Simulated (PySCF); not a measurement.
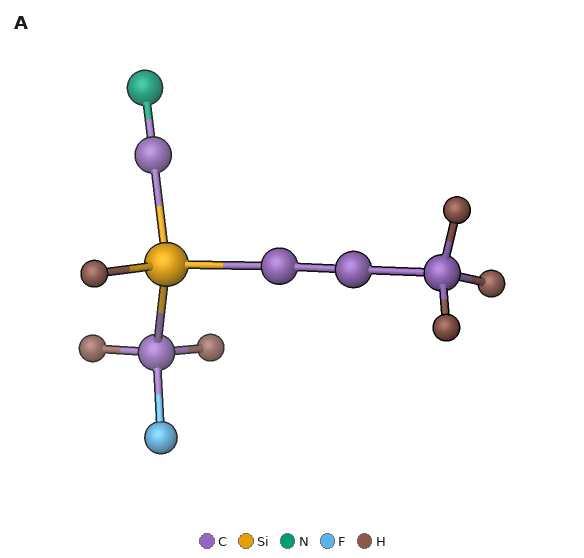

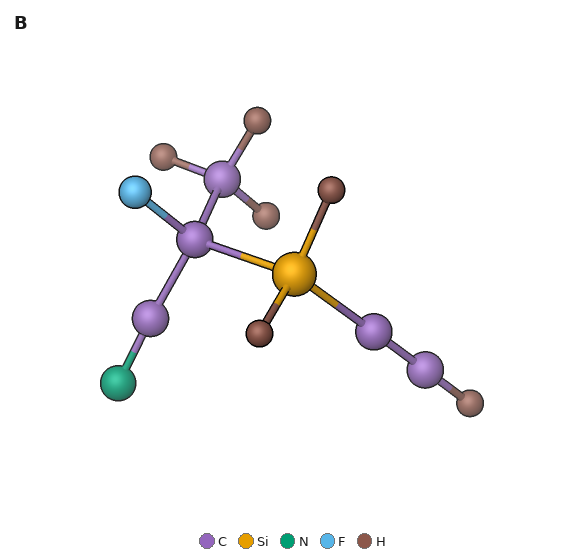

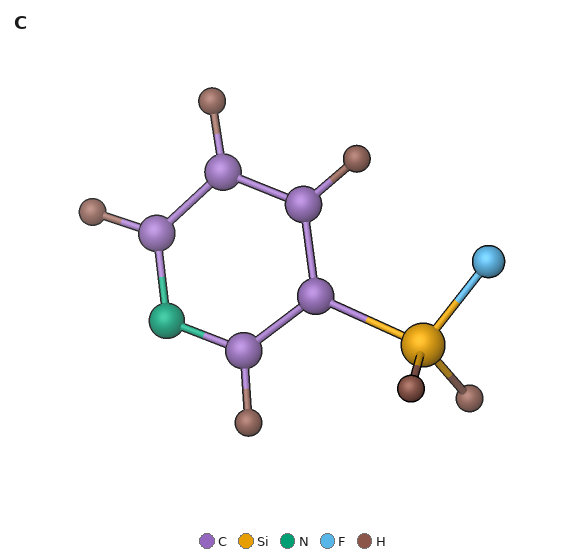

3 stationary structures of one formula. Geometries: GFN2-xTB. Electronic energies: PBE0/pcSseg-1 (PySCF 2.14.0), without zero-point energy. No frequency run is at hand to confirm each as a minimum. Each is one conformer, not always the lowest.

**Which is lowest in energy, and by how much?**

C is lowest; A lies 75.2 kcal/mol above it, B lies 92.4 kcal/mol above it. A is `CC#C[Si@@H](C#N)CF`, B is `C#C[SiH2][C@](C)(F)C#N`, C is `F[SiH2]c1cccnc1`.

The geometry is semi-empirical. Around Si such bond lengths and angles can be off by a tenth of an ångström or more and by several degrees, and values that hang on the shape move with them.

Time and hardware: 3 timed runs behind this (PBE0/pcSseg-1 NMR shielding; inputs of 14 atoms) needed 39 to 40 s of wall time each, on one thread of Arm Neoverse N1. The hosts were shared with other jobs.
